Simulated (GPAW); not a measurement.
# 1T-PdTe2 monolayer: work function by functional and basis, part 2 of 2

Aim: the work function of both faces of 1T-PdTe2 monolayer, and its spread over functionals and bases.

GPAW 26.7.0; GPAW, PAW setups; layer in a repeated cell with vacuum, relaxation of atoms and in-plane cell (the session's first sound run).

So far, upper work function (eV): step 3 (the slab's potential, PBE, GPAW) 4.53; step 4 (GPAW, PAW setups) 4.94; step 5 (revPBE) 4.43.

## Step 6: Self-consistent run: xc = "LDA"

Level of this step: GPAW, PAW setups; slab in vacuum (GPAW).

The same geometry under LDA, to see how far the functional moves the levels against the vacuum.

The input, run.py:

```python
import json
import numpy as np
from ase import Atoms
from gpaw import GPAW, PW

slab = Atoms(
    ['Te', 'Pd', 'Te'],
    positions=[
        [2.00882, 1.15979, 8.00000],
        [-0.00000, -0.00000, 9.38036],
        [-0.00000, 2.31959, 10.76072]],
    cell=[[4.01765, 0.0, 0.0], [-2.00882, 3.47938, 0.0], [0.0, 0.0, 18.7607]],
    pbc=[True, True, False])

slab.calc = GPAW(mode=PW(400), xc='LDA', kpts={'size': (9, 9, 1), 'gamma': True},
                 occupations={'name': 'fermi-dirac', 'width': 0.05}, nbands='160%',
                 convergence={'density': 1e-05}, maxiter=200,
                 poissonsolver={'dipolelayer': 'xy'},
                 symmetry={'tolerance': 1e-3}, txt='slab.txt')
result = {}
energy = slab.get_potential_energy()
fermi = slab.calc.get_fermi_level()
v = slab.calc.get_electrostatic_potential().mean((0, 1)) - fermi
n = slab.calc.get_pseudo_density().mean((0, 1))
L = slab.cell[2, 2]
z = np.arange(len(v)) * L / len(v)
low, high = slab.positions[:, 2].min(), slab.positions[:, 2].max()
below, above = np.interp([low - 5.8, high + 5.8], z, v)
slopes = [np.interp(x, z, np.gradient(v, z)) for x in (low - 5.8, high + 5.8)]
eps = np.array([[slab.calc.get_eigenvalues(k, s) for k in range(len(slab.calc.get_ibz_k_points()))]
                for s in range(slab.calc.get_number_of_spins())]) - fermi
top, bottom = eps[eps < 0].max(), eps[eps > 0].min()
dipole = slab.get_dipole_moment()[2]
print(f'energy {energy:.4f} eV, Fermi level {fermi:.4f} eV, dipole {dipole:.5f} e A')
print(f'potential 5.8 A off the faces, from the Fermi level: lower {below:.4f} eV, upper {above:.4f} eV')
print(f'slope of the potential there: lower {slopes[0]:.5f}, upper {slopes[1]:.5f} eV/A')
print(f'nearest levels on the mesh: {top:.4f} and {bottom:.4f} eV')
print('magnetic moment', round(slab.get_magnetic_moment(), 3))
result.update(energy=energy, fermi=fermi, dipole=dipole, below=below, above=above, slopes=slopes, edges=[top, bottom],
              z=z.tolist(), v=v.tolist(), n=n.tolist(), positions=slab.positions.tolist(),
              forces=slab.get_forces(apply_constraint=False).tolist(), moments=slab.get_magnetic_moments().tolist())
json.dump(result, open('result.json', 'w'))
```

On the command line:

```console
$ OMP_NUM_THREADS=1 OPENBLAS_NUM_THREADS=1 python run.py
```

The log of the run:

```text
energy -13.4060 eV, Fermi level -1.3393 eV, dipole -0.00025 e A
potential 5.8 A off the faces, from the Fermi level: lower 4.8008 eV, upper 4.7978 eV
slope of the potential there: lower 0.00002, upper -0.00002 eV/A
nearest levels on the mesh: -0.0758 and 0.1405 eV
magnetic moment 0.0
```

Wall time 26 s (1 thread of Arm Neoverse V2, shared host); peak memory 0.2 GiB.

Numbers from this step:

- dipole along the normal: -2.48e-4 e·Å
- levels nearest the Fermi level on the mesh: -0.07580, 0.1405 eV from the Fermi level
- upper work function: 4.798 eV
- lower work function: 4.801 eV

The electrostatic potential energy of an electron (without an applied field's), less the Fermi level, planar mean by z:

```
z (Å)  electrostatic potential energy of an electron (without an applied field's), less the Fermi level, planar mean (eV)
    0                                                                                                                4.80
    1                                                                                                                4.80
    2                                                                                                                4.80
    3                                                                                                                4.80
    4                                                                                                                4.80
    5                                                                                                                4.79
    6                                                                                                                4.58
    7                                                                                                                1.61
    8                                                                                                               -15.2
    9                                                                                                               -7.63
   10                                                                                                               -6.19
   11                                                                                                               -12.2
   12                                                                                                                3.11
   13                                                                                                                4.68
   14                                                                                                                4.79
   15                                                                                                                4.80
   16                                                                                                                4.80
   17                                                                                                                4.80
   18                                                                                                                4.80
```

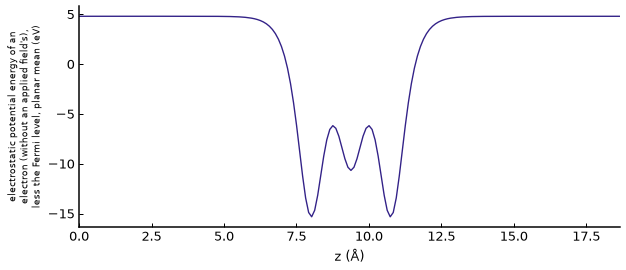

Electrostatic potential energy of an electron (without an applied field's), less the Fermi level, planar mean, plotted against z.

The upper face's work function is 4.798 eV, against 4.531 eV in the first plane-wave PBE run at this geometry.

## Step 7: OptPBE vdW: xc = "optPBE-vdW"

The same geometry under optPBE-vdW, to see how far the functional moves the levels against the vacuum (the van der Waals functionals take revPBE setups).

Edit run.py of step 6 so:

```diff
@@ -14,3 +14,3 @@
 
-slab.calc = GPAW(mode=PW(400), xc='LDA', kpts={'size': (9, 9, 1), 'gamma': True},
+slab.calc = GPAW(mode=PW(400), xc='optPBE-vdW', kpts={'size': (9, 9, 1), 'gamma': True},
                  occupations={'name': 'fermi-dirac', 'width': 0.05}, nbands='160%',
```

The log of the run:

```text
energy -55.4897 eV, Fermi level -1.2320 eV, dipole -0.00024 e A
potential 5.8 A off the faces, from the Fermi level: lower 4.7776 eV, upper 4.7747 eV
slope of the potential there: lower -0.00001, upper 0.00001 eV/A
nearest levels on the mesh: -0.0699 and 0.1349 eV
magnetic moment 0.0
```

Wall time 37 s (1 thread); peak memory 0.39 GiB.

Numbers from this step:

```
dipole along the normal                    : -2.39e-4 e·Å
levels nearest the Fermi level on the mesh : -0.06989, 0.1349 eV from the Fermi level
upper work function                        : 4.775 eV
lower work function                        : 4.778 eV
```

The upper face's work function is 4.775 eV, against 4.531 eV in the first plane-wave PBE run at this geometry.

## Step 8: Self-consistent run: xc = "RPBE"

The same geometry under RPBE, to see how far the functional moves the levels against the vacuum.

Edit run.py of step 7 so:

```diff
@@ -14,3 +14,3 @@
 
-slab.calc = GPAW(mode=PW(400), xc='optPBE-vdW', kpts={'size': (9, 9, 1), 'gamma': True},
+slab.calc = GPAW(mode=PW(400), xc='RPBE', kpts={'size': (9, 9, 1), 'gamma': True},
                  occupations={'name': 'fermi-dirac', 'width': 0.05}, nbands='160%',
```

The log of the run:

```text
energy -9.7387 eV, Fermi level -0.9475 eV, dipole -0.00024 e A
potential 5.8 A off the faces, from the Fermi level: lower 4.4300 eV, upper 4.4270 eV
slope of the potential there: lower 0.00001, upper -0.00001 eV/A
nearest levels on the mesh: -0.0993 and 0.1644 eV
magnetic moment 0.0
```

Wall time 26 s (1 thread); peak memory 0.21 GiB.

This step gave:

```
dipole along the normal                    : -2.38e-4 e·Å
levels nearest the Fermi level on the mesh : -0.09929, 0.1644 eV from the Fermi level
upper work function                        : 4.427 eV
lower work function                        : 4.430 eV
```

Table of electrostatic potential energy of an electron (without an applied field's), less the Fermi level, planar mean by z:

```
z (Å)  electrostatic potential energy of an electron (without an applied field's), less the Fermi level, planar mean (eV)
    0                                                                                                                4.43
    1                                                                                                                4.43
    2                                                                                                                4.43
    3                                                                                                                4.43
    4                                                                                                                4.43
    5                                                                                                                4.41
    6                                                                                                                4.20
    7                                                                                                                1.21
    8                                                                                                               -15.7
    9                                                                                                               -8.05
   10                                                                                                               -6.66
   11                                                                                                               -12.7
   12                                                                                                                2.71
   13                                                                                                                4.30
   14                                                                                                                4.42
   15                                                                                                                4.43
   16                                                                                                                4.43
   17                                                                                                                4.43
   18                                                                                                                4.43
```

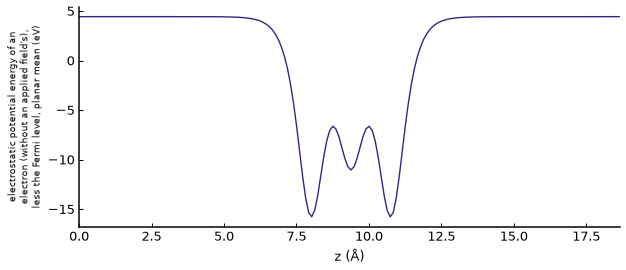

Electrostatic potential energy of an electron (without an applied field's), less the Fermi level, planar mean against z.

The upper face's work function is 4.427 eV, against 4.531 eV in the first plane-wave PBE run at this geometry.

## Step 9: Real-space grid: mode = "fd"

A real-space grid is a second complete basis, so it checks the plane-wave result.

Edit run.py of step 8 so:

```diff
@@ -3,3 +3,3 @@
 from ase import Atoms
-from gpaw import GPAW, PW
+from gpaw import GPAW
 
@@ -14,3 +14,3 @@
 
-slab.calc = GPAW(mode=PW(400), xc='RPBE', kpts={'size': (9, 9, 1), 'gamma': True},
+slab.calc = GPAW(mode='fd', h=0.18, xc='PBE', kpts={'size': (9, 9, 1), 'gamma': True},
                  occupations={'name': 'fermi-dirac', 'width': 0.05}, nbands='160%',
```

The log of the run:

```text
energy -11.0474 eV, Fermi level -4.5347 eV, dipole 0.00029 e A
potential 5.8 A off the faces, from the Fermi level: lower 4.5362 eV, upper 4.5332 eV
slope of the potential there: lower -0.00004, upper 0.00004 eV/A
nearest levels on the mesh: -0.0872 and 0.1531 eV
magnetic moment 0.0
```

Elapsed: 1.7 min, on 1 thread; peak memory 0.51 GiB.

Numbers from this step:

```yaml
dipole_along_the_normal: 2.94e-4 e·Å
levels_nearest_the_fermi_level_on_the_mesh: -0.08721, 0.1531 eV from the Fermi level
upper_work_function: 4.533 eV
lower_work_function: 4.536 eV
```

The upper face's work function is 4.533 eV, against 4.531 eV in the first plane-wave PBE run at this geometry.

## Step 10: Atomic orbitals: mode = "lcao"

Atom-centred orbitals end a few angstrom from the surface, which tests how much the density's tail matters.

Edit run.py of step 9 so:

```diff
@@ -14,4 +14,4 @@
 
-slab.calc = GPAW(mode='fd', h=0.18, xc='PBE', kpts={'size': (9, 9, 1), 'gamma': True},
-                 occupations={'name': 'fermi-dirac', 'width': 0.05}, nbands='160%',
+slab.calc = GPAW(mode='lcao', basis='dzp', h=0.18, xc='PBE', kpts={'size': (9, 9, 1), 'gamma': True},
+                 occupations={'name': 'fermi-dirac', 'width': 0.05}, nbands='120%',
                  convergence={'density': 1e-05}, maxiter=200,
```

The log of the run:

```text
energy -9.8248 eV, Fermi level -4.5534 eV, dipole 0.00029 e A
potential 5.8 A off the faces, from the Fermi level: lower 4.5549 eV, upper 4.5519 eV
slope of the potential there: lower -0.00000, upper 0.00000 eV/A
nearest levels on the mesh: -0.0640 and 0.1289 eV
magnetic moment 0.0
```

The job ended after 50 s (1 thread; peak memory 0.31 GiB).

This step gave:

- levels nearest the Fermi level on the mesh: -0.06403, 0.1289 eV from the Fermi level
- upper work function: 4.552 eV
- lower work function: 4.555 eV

The electrostatic potential energy of an electron (without an applied field's), less the Fermi level, planar mean by z:

```
z (Å)  electrostatic potential energy of an electron (without an applied field's), less the Fermi level, planar mean (eV)
    0                                                                                                                4.55
    1                                                                                                                4.55
    2                                                                                                                4.55
    3                                                                                                                4.55
    4                                                                                                                4.55
    5                                                                                                                4.54
    6                                                                                                                4.35
    7                                                                                                                1.35
    8                                                                                                               -15.6
    9                                                                                                               -8.01
   10                                                                                                               -6.59
   11                                                                                                               -12.6
   12                                                                                                                2.88
   13                                                                                                                4.45
   14                                                                                                                4.55
   15                                                                                                                4.55
   16                                                                                                                4.55
   17                                                                                                                4.55
   18                                                                                                                4.55
```

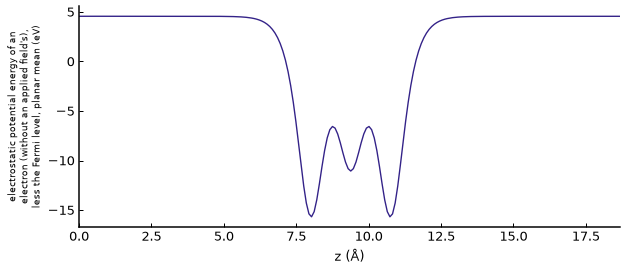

Electrostatic potential energy of an electron (without an applied field's), less the Fermi level, planar mean, plotted against z.

The upper face's work function is 4.552 eV, against 4.531 eV in the first plane-wave PBE run at this geometry.

## Step 11: The ladder

Times are for 1 thread of Arm Neoverse V2, shared host. The series side by side:

```
no.         run  upper work function (eV)  lower work function (eV)     time  memory (GiB)
  1          pw                     4.531                     4.534     26 s          0.21
  2     vdW DF2                     4.941                     4.944     33 s          0.39
  3      revPBE                     4.425                     4.428     26 s          0.21
  4         LDA                     4.798                     4.801     26 s           0.2
  5  optPBE vdW                     4.775                     4.778     37 s          0.39
  6        RPBE                     4.427                     4.430     26 s          0.21
  7          fd                     4.533                     4.536  1.7 min          0.51
  8        lcao                     4.552                     4.555     50 s          0.31
```

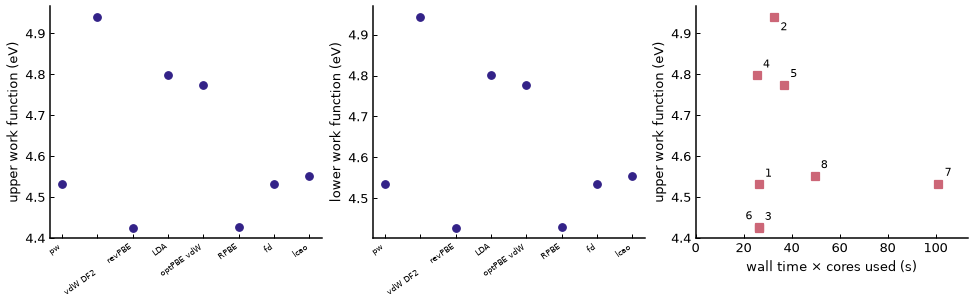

The series as plots; the last panel sets the first result against cost, with the runs numbered as in the table.

## Step 12: Side by side

Results and costs are gathered.

This step: comparison of work functions, dipole and cost (GPAW 26.7.0).

Ladder, by row:

```
      step  code  work function, upper (eV)  work function, lower (eV)  dipole (e Å)  wall time (s)  peak memory (GiB)  threads
        pw  GPAW                      4.531                      4.534      -2.40e-4          26.34               0.21        1
   vdW-DF2  GPAW                      4.941                      4.944      -2.38e-4          32.78               0.39        1
    revPBE  GPAW                      4.425                      4.428      -2.39e-4          26.24               0.21        1
       LDA  GPAW                      4.798                      4.801      -2.48e-4           25.5                0.2        1
optPBE-vdW  GPAW                      4.775                      4.778      -2.39e-4          36.88               0.39        1
      RPBE  GPAW                      4.427                       4.43      -2.38e-4          26.32               0.21        1
        fd  GPAW                      4.533                      4.536       2.94e-4          101.2               0.51        1
      lcao  GPAW                      4.552                      4.555       2.94e-4           49.6               0.31        1
```

## Step 13: Results

| Property | Result |
| --- | --- |
| work function, both faces | 4.53 eV |
| dipole along the normal | -2.4e-4 e Å, near the numerical noise |

With plane waves and PBE the work function is 4.53 eV on the upper face and 4.53 eV on the lower. Over the sound runs of the table the upper face's work function spans 4.425 (revPBE) to 4.941 eV (vdW-DF2). The small printed dipole stands for a step of 3.1 meV from the lower to the upper face, and the probes find -3.0 meV; values this small are near the numerical noise of both. The layer's cell and atoms come from the relaxation; spin-orbit coupling and temperature are left out.

[Logs are printed without paths, hosts, clocks, repeated set-up lines and the standing remarks that a program may print on its own settings, such as how far it seeks lower states.]

[Hosts, paths, dates, database ids (printed as entryN), source tags and the programs' standing remarks are cut or masked in the printed files.]
